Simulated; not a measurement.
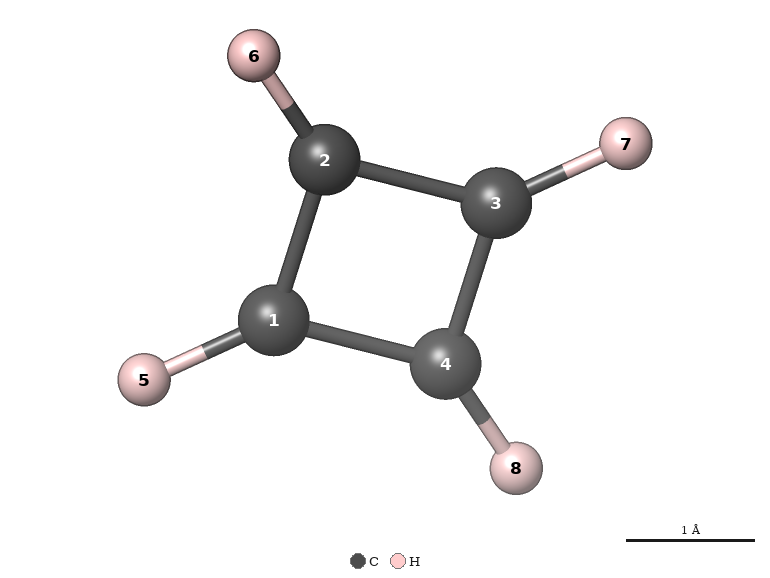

Figure made from data computed with an electronic-structure code.

Orthographic view. Distant atoms are faded towards the background colour. State: charge +1, doublet. Geometry: a fixed input geometry, not necessarily a minimum.

Give the geometry as a Z-matrix, atoms in numerical order, with these reference atoms: 2 to 1; 3 to 2, 1; 4 to 3, 2, 1; 5 to 1, 2, 3; 6 to 2, 1, 5; 7 to 3, 4, 1; 8 to 4, 3, 7.

```
C  
C    1   1.412
C    2   1.433   1    88.1
C    3   1.412   2    91.9   1    -0.1
H    1   1.120   2   130.1   3   180.0
H    2   1.084   1   132.3   5     0.2
H    3   1.120   4   130.2   1  -179.9
H    4   1.084   3   132.4   7     0.2
```
